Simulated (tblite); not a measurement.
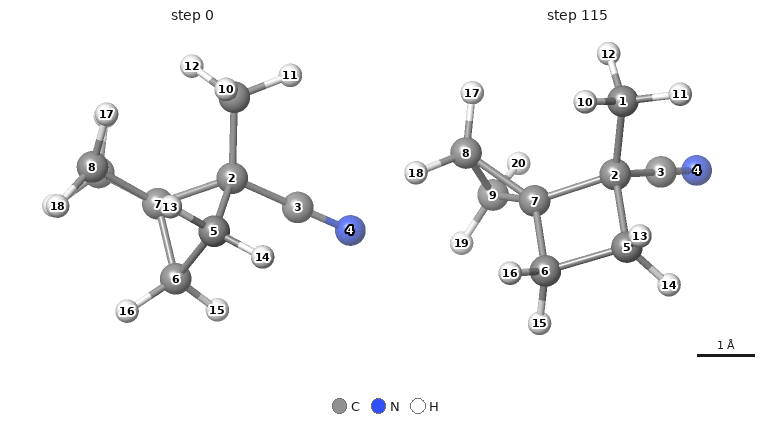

The structure of C₈H₁₁N before (left) and after (right) a relaxation, at one scale.

Style: ball-and-stick. Shown face on.

Level of theory: GFN2-xTB geometry optimisation, gas phase (tblite 0.8.0). 

What changed between the two?

H13 moves most after the best rigid fit: 1.61 Å. By element the largest moves are H 1.61 Å, N 1.51 Å, C 0.83 Å. Among the contacts that change: C7–C9 1.402 → 1.493 Å, C2–C7 1.480 → 1.537 Å, C9–H20 1.124 → 1.080 Å, C1–C2 1.486 → 1.526 Å. Among the angles between lasting bonds that change: C6–C7–C8 111.7° → 127.3°, C2–C7–C8 113.2° → 126.9°, C2–C7–C9 136.1° → 126.7°. Groups turn about C1–C2 by about 55°, C5–C6 by about 40°, C2–C5 by about 35°. The energy falls by 40.9 kcal/mol in 115 geometry steps. The run took 1.3 s on 1 thread of Arm Neoverse N1, on a shared host.
